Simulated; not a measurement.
# Geometry relaxation of Cd2Hg3O5 (part 1 of 3)

Cd2Hg3O5 (10 atoms in the cell), computed with DFT PBE, scalar-relativistic, plane waves, PAW, no spin polarisation.

The structure was made by a generator, so it may or may not be a known phase.

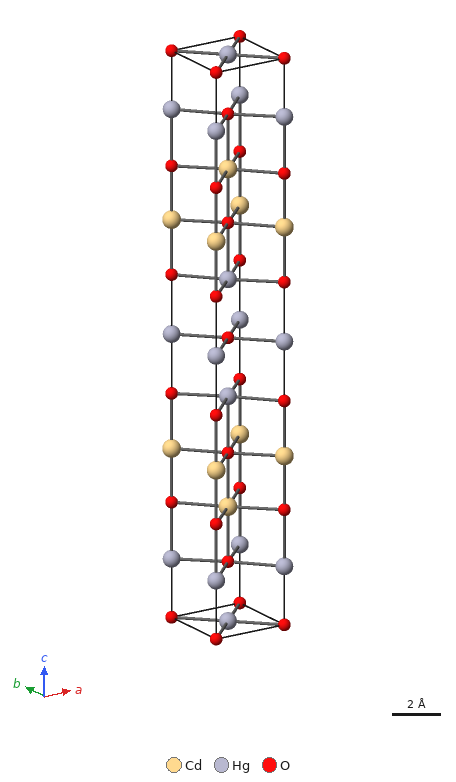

Figure 1. The starting structure (ball-and-stick view of the cell 2 times as large as that of the calculation, set on its symmetry axes, seen at an oblique angle). An atom can appear more than once, as a periodic image.

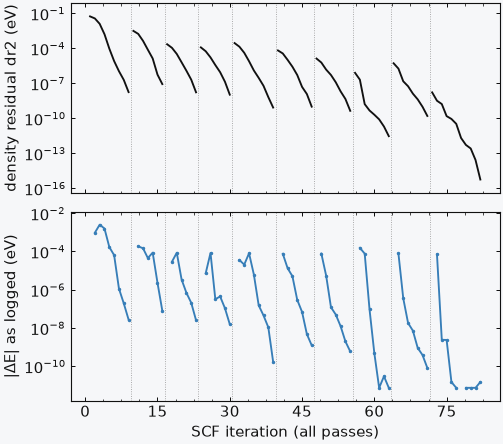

Figure 2. Convergence of the self-consistent field: density residual dr2 and size of the energy change against the SCF iteration. The dotted lines part the SCF passes of the relaxation: geometry steps, rejected trials and re-solves on a re-selected basis. The 10 passes take 7 to 11 iterations each, 82 in all.

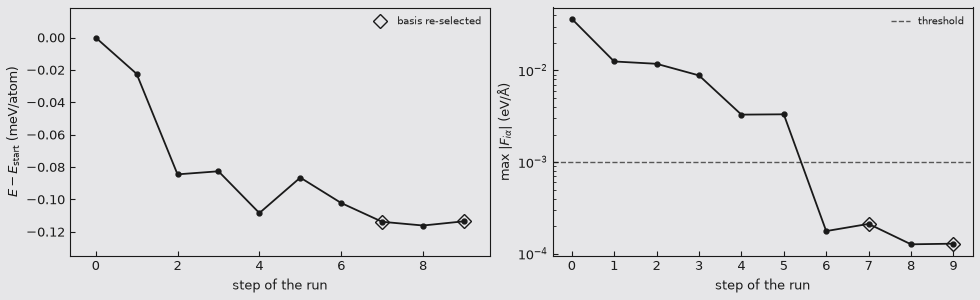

Figure 3. Progress of the relaxation, step by step (the first geometry is step 0 here and step 1 in the log). The largest moves relative to the cell, 0.006 Å, are those of Hg3 and Hg5. By element the largest moves are Hg 0.006 Å, Cd 0.005 Å, O 0.003 Å. Distances before and after: Cd1–O7 2.424 → 2.404 Å, Hg3–O6 2.577 → 2.559 Å, Cd1–O9 2.366 → 2.358 Å, Hg3–O10 2.404 → 2.410 Å. The space group stays I4/mmm (No. 139). The energy falls by 0.1 meV per atom in 7 geometry steps. Largest force component: 0.037 eV/Å at the start, 0.00013 eV/Å at the end. The pressure goes from 0.10 to 0.00 GPa. 1 further SCF at an unchanged geometry re-selected the plane-wave basis for the new cell. The energy change given includes the shifts at the re-selections in mid-walk, which come without any move. A last SCF at the same geometry on a re-selected plane-wave basis shifts the energy by +0.0 meV per atom. (Atoms are counted from 1 in the order of the input.)

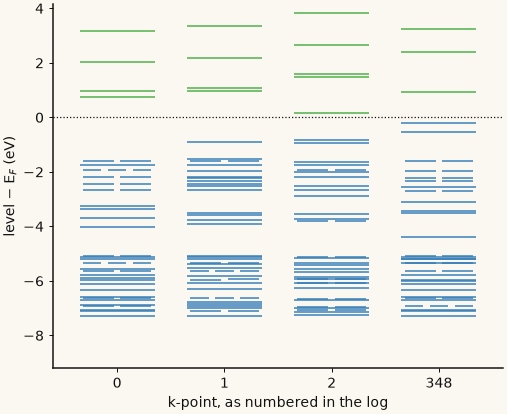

Figure 4. Kohn–Sham levels near the Fermi level (dotted) at the few k-points that the log prints; levels within 0.02 eV of each other stand side by side. The system is metallic on the full mesh.

The input that produced these results follows, with the program's output.

The input:
```yaml
crystal:
  lattice:
    - [-1.6993529385, 1.6993529385, 12.4768760063]
    - [1.6993529385, -1.6993529385, 12.4768760063]
    - [1.6993529385, 1.6993529385, -12.4768760063]
  atoms:
    - { symbol: Cd, position: [0.7019982241, 0.7019982241, 0.0] }
    - { symbol: Cd, position: [0.2980017759, 0.2980017759, 0.0] }
    - { symbol: Hg, position: [0.896737347, 0.896737347, 0.0] }
    - { symbol: Hg, position: [0.5, 0.5, 0.0] }
    - { symbol: Hg, position: [0.103262653, 0.103262653, 0.0] }
    - { symbol: O, position: [0.0, 0.0, 0.0] }
    - { symbol: O, position: [0.604875038, 0.604875038, 0.0] }
    - { symbol: O, position: [0.2031700839, 0.2031700839, 0.0] }
    - { symbol: O, position: [0.7968299161, 0.7968299161, 0.0] }
    - { symbol: O, position: [0.395124962, 0.395124962, 0.0] }
basis:
  ecutwfc: 420
kpoints:
  mp_grid: { grid: [16, 16, 16] }
hamiltonian:
  xc: pbe
scf:
  occupations: { method: fermi_dirac, width: 0.15 }
output:
  forces: true
  stress: true
  eigenvalues: true
relax:
  adjacent_minimum: "off"
  f_tol: 0.001
  max_steps: 60
  cell: { stress_tol: 0.01 }
```

Launched with:
```bash
dft run input.yaml --threads 4 --pin off --max-ram 8192MiB --backend cpu --events-out ev --progress --plain --runs-dir out
```

Log:
```
basis.fft_grid_basis auto: the FFT boxes are laid along the combinations [[1, 0, 1], [0, 1, 1], [0, 0, 1]] of the cell's own vectors, 3.399, 3.399 and 12.706 Å long. The dense box has 24×24×90 points. Along the cell's own vectors, as sized, it would have 90×90×90, 14.06 times as many. Of the 16 symmetry operations that the crystal satisfies within crystal.symmetry.tolerance (time reversal apart; of a slab, those that keep its plane) the dense box along the cell's own vectors carries 16, and the one as laid loses 12 of those. basis.fft_grid_basis: typed keeps the cell's own vectors: state it where this run's energies or levels are differenced outside the engine with another run's, or held beside a run that keeps those vectors.
band count auto-derived: 79 (N_el = 130.0; filled up to band 65; 78 by the electrons, moments and atoms)
Engine: dft, aarch64-unknown-linux-gnu
Pseudopotentials: kind: paw
Pseudopotential: Cd, paw, valence charge 20, recommended cutoff 420 eV (normal), Cd.paw
Pseudopotential: Hg, paw, valence charge 20, recommended cutoff 420 eV (normal), Hg.paw
Pseudopotential: O, paw, valence charge 6, recommended cutoff 420 eV (normal), O.paw
Functional definition: PBE
  parameter kappa = 0.804
  parameter beta = 0.06672455060314922
  exchange = pbe_x(kappa = kappa, mu = beta*pi^2/3)
  correlation = pbe_c(beta = beta)
Crystal: 10 atoms, lattice volume = 144.123 Å³
Basis set: ecut = 420 eV, 2825 PW (Γ), FFT grids on a1+a3, a2+a3, a3, exchange–correlation on 48×48×180 points (8 copies of the dense FFT grid, shifted against one another)
Bands: 79, of which v1, the nominal top of the filled ones, is band 65 counted from 1 (64 counted from 0)
Symmetry: 16 space group operations
Space group: I4/mmm (ITA 139), of the structure as read, at distance tolerance 5.2e-5 Å
k-points: 349 of 4096
Non-local potential: Cd, projectors of the file, l = 0: 3, l = 1: 2, l = 2: 2, l = 3: 1
Non-local potential: Hg, projectors of the file, l = 0: 3, l = 1: 2, l = 2: 2, l = 3: 1
Non-local potential: O, projectors of the file, l = 0: 2, l = 1: 2, l = 2: 1
PAW form: soft (Blöchl's): semilocal exchange-correlation on the pseudo side does not see the compensation charge
PAW one-centre angular grid: Cd, 590 points (default); XC on 64 Gauss nodes
PAW one-centre angular grid: Hg, 590 points (default); XC on 64 Gauss nodes
PAW one-centre angular grid: O, 110 points (default); XC on 64 Gauss nodes
Initial density: superposition of atomic densities (neutral atoms: chi_scale 0, normalization atom), corrected by the library's trained network
Initial wavefunctions: pseudopotential atomic-orbital guess
Functional: x = pbe(κ = 0.804, μ = 0.2195149727645171), c = pbe(β = 0.06672455060314922)
SCF iter   1: F=—  HF=-60778.880629 eV  |F-HF|=—  |Δ(HF+E_count)|=         —  Δρ=2.77e-3  dr2=5.53e-2  ethr=1.77e-3  ⟨swp⟩=5.1  Hψ=89912  notcnv=0  defer=293
preconditioner: auto → Kerker (q_TF=auto, 2.682 Å⁻¹)  [metal: Δε(μ)=0.009 eV  Ē_g=12.588 eV  σ=0.150 eV  W_gap=0.02  n_scr=54 (ndim 8)  ℏωp=29.3 eV  f_vac=0.005  D(μ)=1.25/eV (n_scr^D=4)]
SCF iter   2: F=—  HF=-60778.881579 eV  |F-HF|=—  |Δ(HF+E_count)|=   9.50e-4  Δρ=1.55e-3  dr2=3.69e-2  ethr=4.25e-5  ⟨swp⟩=1.2  Hψ=31905  notcnv=0  defer=295
SCF iter   3: F=—  HF=-60778.879067 eV  |F-HF|=—  |Δ(HF+E_count)|=   2.51e-3  Δρ=5.61e-4  dr2=1.27e-2  ethr=2.84e-5  ⟨swp⟩=1.0  Hψ=26307  notcnv=0  defer=295
SCF iter   4: F=—  HF=-60778.877491 eV  |F-HF|=—  |Δ(HF+E_count)|=   1.58e-3  Δρ=4.22e-4  dr2=1.63e-3  ethr=9.75e-6  ⟨swp⟩=1.0  Hψ=26307  notcnv=0  defer=295
SCF iter   5: F=—  HF=-60778.877321 eV  |F-HF|=—  |Δ(HF+E_count)|=   1.70e-4  Δρ=1.74e-4  dr2=9.49e-5  ethr=1.26e-6  ⟨swp⟩=1.8  Hψ=28956  notcnv=0  defer=295
SCF iter   6: F=—  HF=-60778.877258 eV  |F-HF|=—  |Δ(HF+E_count)|=   6.37e-5  Δρ=7.36e-5  dr2=8.08e-6  ethr=7.30e-8  ⟨swp⟩=2.1  Hψ=40723  notcnv=0  defer=324
SCF iter   7: F=—  HF=-60778.877259 eV  |F-HF|=—  |Δ(HF+E_count)|=   1.13e-6  Δρ=2.44e-5  dr2=1.10e-6  ethr=6.22e-9  ⟨swp⟩=2.0  Hψ=45120  notcnv=0  defer=330
SCF iter   8: F=—  HF=-60778.877259 eV  |F-HF|=—  |Δ(HF+E_count)|=   1.92e-7  Δρ=7.88e-6  dr2=1.97e-7  ethr=8.45e-10  ⟨swp⟩=2.0  Hψ=42554  notcnv=0  defer=330
SCF iter   9: F=-60778.877259 eV  HF=-60778.877259 eV  |F-HF|=1.08e-8  |Δ(HF+E_count)|=   2.70e-8  Δρ=2.15e-6  dr2=1.76e-8  ethr=7.69e-11  ⟨swp⟩=9.2  Hψ=106212  notcnv=0
SCF 1 converged in 9 iterations: F = -60778.877259 eV  dr2 = 1.76e-8
  greatest PAW one-centre occupation: 1.000 electrons in one spin orbital (limit 2), on the Hg atom at site 4 (counted from 0), in its partial waves of l = 0
relax step   1: F+E_penalty+E_count = -60778.87725912 eV  Δ(F+E_penalty+E_count) = +0.000e0 eV  max|allowed force component| = 3.655e-2 eV/Å  Δτ_max = 0.0000 Å  P = +0.101 GPa  Ω = 144.123 Å³  (9 SCF iters, dr2 threshold 1.00e-7 eV, accepted)
Crystal: 10 atoms, lattice volume = 144.289 Å³
Basis set: ecut = 420 eV, 2833 PW (Γ), FFT grids on a1+a3, a2+a3, a3, exchange–correlation on 48×48×180 points (8 copies of the dense FFT grid, shifted against one another)
Initial density: handed on by an earlier stage of this run
Initial wavefunctions: those handed on with the density
iter 1 solved again at ethr=2.32e-6 eV; its pass at ethr=3.10e-3 eV (dr2=3.01e-3 eV) is discarded
SCF iter   1: F=—  HF=-60778.877948 eV  |F-HF|=—  |Δ(HF+E_count)|=         —  Δρ=8.80e-4  dr2=3.14e-3  ethr=2.32e-6  ⟨swp⟩=3.0  Hψ=96022  notcnv=0
preconditioner: auto → Kerker (q_TF=auto, 2.681 Å⁻¹)  [metal: Δε(μ)=0.037 eV  Ē_g=12.573 eV  σ=0.150 eV  W_gap=0.06  n_scr=54 (ndim 8)  ℏωp=29.3 eV  f_vac=0.002  D(μ)=1.32/eV (n_scr^D=4)]
SCF iter   2: F=—  HF=-60778.877763 eV  |F-HF|=—  |Δ(HF+E_count)|=   1.85e-4  Δρ=4.69e-4  dr2=1.74e-3  ethr=2.32e-6  ⟨swp⟩=1.0  Hψ=27571  notcnv=0
SCF iter   3: F=—  HF=-60778.877616 eV  |F-HF|=—  |Δ(HF+E_count)|=   1.46e-4  Δρ=1.18e-4  dr2=4.38e-4  ethr=1.34e-6  ⟨swp⟩=1.0  Hψ=27571  notcnv=0
SCF iter   4: F=—  HF=-60778.877571 eV  |F-HF|=—  |Δ(HF+E_count)|=   4.50e-5  Δρ=1.01e-4  dr2=7.60e-5  ethr=3.37e-7  ⟨swp⟩=1.0  Hψ=27571  notcnv=0
SCF iter   5: F=—  HF=-60778.877485 eV  |F-HF|=—  |Δ(HF+E_count)|=   8.64e-5  Δρ=5.58e-5  dr2=1.36e-5  ethr=5.84e-8  ⟨swp⟩=2.0  Hψ=34554  notcnv=0
SCF iter   6: F=—  HF=-60778.877483 eV  |F-HF|=—  |Δ(HF+E_count)|=   2.27e-6  Δρ=1.43e-5  dr2=5.56e-7  ethr=1.05e-8  ⟨swp⟩=2.0  Hψ=44186  notcnv=0
SCF iter   7: F=-60778.877483 eV  HF=-60778.877483 eV  |F-HF|=3.01e-8  |Δ(HF+E_count)|=   7.90e-8  Δρ=4.82e-6  dr2=8.58e-8  ethr=7.87e-11  ⟨swp⟩=5.7  Hψ=95162  notcnv=0
SCF 2 converged in 7 iterations: F = -60778.877483 eV  dr2 = 8.58e-8
relax step   2: F+E_penalty+E_count = -60778.87748283 eV  Δ(F+E_penalty+E_count) = -2.237e-4 eV  max|allowed force component| = 1.252e-2 eV/Å  Δτ_max = 0.0043 Å  P = -0.051 GPa  Ω = 144.289 Å³  energy of the carried Pulay correction = -4.722e-4 eV  (7 SCF iters, dr2 threshold 1.02e-7 eV, accepted)
Crystal: 10 atoms, lattice volume = 144.153 Å³
iter 1 solved again at ethr=2.18e-7 eV; its pass at ethr=3.10e-3 eV (dr2=2.83e-4 eV) is discarded
SCF iter   1: F=—  HF=-60778.878222 eV  |F-HF|=—  |Δ(HF+E_count)|=         —  Δρ=4.26e-4  dr2=2.25e-4  ethr=2.18e-7  ⟨swp⟩=2.0  Hψ=100717  notcnv=0
preconditioner: auto → Kerker (q_TF=auto, 2.682 Å⁻¹)  [metal: Δε(μ)=0.043 eV  Ē_g=12.580 eV  σ=0.150 eV  W_gap=0.07  n_scr=54 (ndim 8)  ℏωp=29.3 eV  f_vac=0.002  D(μ)=1.31/eV (n_scr^D=4)]
SCF iter   2: F=—  HF=-60778.878193 eV  |F-HF|=—  |Δ(HF+E_count)|=   2.89e-5  Δρ=2.07e-4  dr2=1.11e-4  ethr=1.73e-7  ⟨swp⟩=1.0  Hψ=27571  notcnv=0
SCF iter   3: F=—  HF=-60778.878108 eV  |F-HF|=—  |Δ(HF+E_count)|=   8.53e-5  Δρ=3.49e-5  dr2=3.31e-5  ethr=8.53e-8  ⟨swp⟩=1.5  Hψ=28007  notcnv=0
SCF iter   4: F=—  HF=-60778.878105 eV  |F-HF|=—  |Δ(HF+E_count)|=   3.39e-6  Δρ=2.44e-5  dr2=6.36e-6  ethr=2.55e-8  ⟨swp⟩=1.0  Hψ=27571  notcnv=0
SCF iter   5: F=—  HF=-60778.878104 eV  |F-HF|=—  |Δ(HF+E_count)|=   6.83e-7  Δρ=1.77e-5  dr2=1.20e-6  ethr=4.89e-9  ⟨swp⟩=2.1  Hψ=32529  notcnv=0
SCF iter   6: F=—  HF=-60778.878104 eV  |F-HF|=—  |Δ(HF+E_count)|=   2.05e-7  Δρ=6.02e-6  dr2=2.06e-7  ethr=9.26e-10  ⟨swp⟩=2.0  Hψ=35126  notcnv=0
SCF iter   7: F=-60778.878104 eV  HF=-60778.878104 eV  |F-HF|=8.91e-9  |Δ(HF+E_count)|=   2.50e-8  Δρ=1.94e-6  dr2=1.69e-8  ethr=9.24e-11  ⟨swp⟩=4.2  Hψ=79532  notcnv=0
SCF 3 converged in 7 iterations: F = -60778.878104 eV  dr2 = 1.69e-8
relax step   3: F+E_penalty+E_count = -60778.87810384 eV  Δ(F+E_penalty+E_count) = -6.210e-4 eV  max|allowed force component| = 1.180e-2 eV/Å  Δτ_max = 0.0039 Å  P = +0.055 GPa  Ω = 144.153 Å³  energy of the carried Pulay correction = -8.468e-5 eV  (7 SCF iters, dr2 threshold 1.20e-7 eV, accepted)
Crystal: 10 atoms, lattice volume = 144.207 Å³
iter 1 solved again at ethr=1.39e-7 eV; its pass at ethr=3.10e-3 eV (dr2=1.81e-4 eV) is discarded
SCF iter   1: F=—  HF=-60778.878176 eV  |F-HF|=—  |Δ(HF+E_count)|=         —  Δρ=2.90e-4  dr2=1.21e-4  ethr=1.39e-7  ⟨swp⟩=2.0  Hψ=100375  notcnv=0
preconditioner: auto → Kerker (q_TF=auto, 2.682 Å⁻¹)  [metal: Δε(μ)=0.054 eV  Ē_g=12.576 eV  σ=0.150 eV  W_gap=0.09  n_scr=54 (ndim 8)  ℏωp=29.3 eV  f_vac=0.002  D(μ)=1.31/eV (n_scr^D=4)]
SCF iter   2: F=—  HF=-60778.878169 eV  |F-HF|=—  |Δ(HF+E_count)|=   7.13e-6  Δρ=1.41e-4  dr2=5.66e-5  ethr=9.27e-8  ⟨swp⟩=1.0  Hψ=27571  notcnv=0
SCF iter   3: F=—  HF=-60778.878086 eV  |F-HF|=—  |Δ(HF+E_count)|=   8.32e-5  Δρ=2.57e-5  dr2=1.67e-5  ethr=4.36e-8  ⟨swp⟩=1.0  Hψ=27571  notcnv=0
SCF iter   4: F=—  HF=-60778.878086 eV  |F-HF|=—  |Δ(HF+E_count)|=   3.17e-7  Δρ=1.99e-5  dr2=3.70e-6  ethr=1.28e-8  ⟨swp⟩=1.0  Hψ=27571  notcnv=0
SCF iter   5: F=—  HF=-60778.878085 eV  |F-HF|=—  |Δ(HF+E_count)|=   4.39e-7  Δρ=1.15e-5  dr2=8.99e-7  ethr=2.85e-9  ⟨swp⟩=2.0  Hψ=30723  notcnv=0
SCF iter   6: F=—  HF=-60778.878085 eV  |F-HF|=—  |Δ(HF+E_count)|=   1.06e-7  Δρ=5.16e-6  dr2=1.36e-7  ethr=6.91e-10  ⟨swp⟩=2.4  Hψ=43003  notcnv=0
SCF iter   7: F=-60778.878085 eV  HF=-60778.878085 eV  |F-HF|=5.83e-9  |Δ(HF+E_count)|=   1.55e-8  Δρ=1.62e-6  dr2=1.06e-8  ethr=2.25e-11  ⟨swp⟩=2.3  Hψ=98119  notcnv=0
SCF 4 converged in 7 iterations: F = -60778.878085 eV  dr2 = 1.06e-8
relax step   4: F+E_penalty+E_count = -60778.87808508 eV  Δ(F+E_penalty+E_count) = +1.876e-5 eV  max|allowed force component| = 8.819e-3 eV/Å  Δτ_max = 0.0012 Å  P = -0.006 GPa  Ω = 144.207 Å³  energy of the carried Pulay correction = -2.405e-4 eV  (7 SCF iters, dr2 threshold 2.93e-8 eV, accepted)
Crystal: 10 atoms, lattice volume = 144.140 Å³
iter 1 solved again at ethr=2.40e-7 eV; its pass at ethr=3.10e-3 eV (dr2=3.12e-4 eV) is discarded
```

Cost: the PBE cell relaxation behind this (10 atoms in its input) took 8 min (wall time) on 4 threads of Arm Neoverse V2, with a peak memory of 2.5 GiB. The host was shared with other jobs. The program was a development build.
